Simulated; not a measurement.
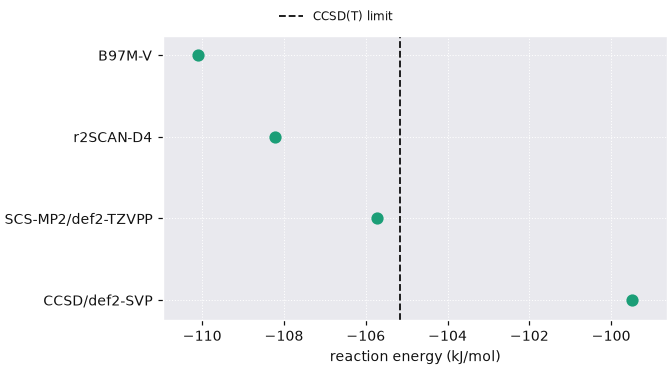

Electronic reaction energy of C₂H₇AlSi (C[SiH]1[CH2][AlH]1) + HCl (Cl) → CH₄AlClSi (Cl[SiH]1[CH2][AlH]1) + CH₄ (C) (SMILES in brackets) at several levels (functionals in def2-TZVPP unless a basis is named), isolated molecules at PBE0-D4 triple-zeta geometries, minima by their frequencies, no zero-point or thermal terms. The line is frozen-core CCSD(T) at the basis limit (MP2 extrapolated from triple and quadruple zeta, plus CCSD(T) less MP2 in a smaller set). The distance of SCS-MP2/def2-TZVPP and CCSD/def2-SVP to the limit includes basis error. The limit lies 4.7 kJ/mol from CCSD(T)/def2-TZVPP, so the line itself is uncertain by a part of that.

### What range do the values span, the line included?

From −110.1 kJ/mol (B97M-V) to −99.5 kJ/mol (CCSD/def2-SVP).

### Give the values.

```tsv
level	kJ/mol	less CCSD(T) limit
B97M-V	−110.1	−4.9
r2SCAN-D4	−108.2	−3.1
SCS-MP2/def2-TZVPP	−105.7	−0.5
CCSD/def2-SVP	−99.5	5.7
CCSD(T) limit	−105.2	0.0
```
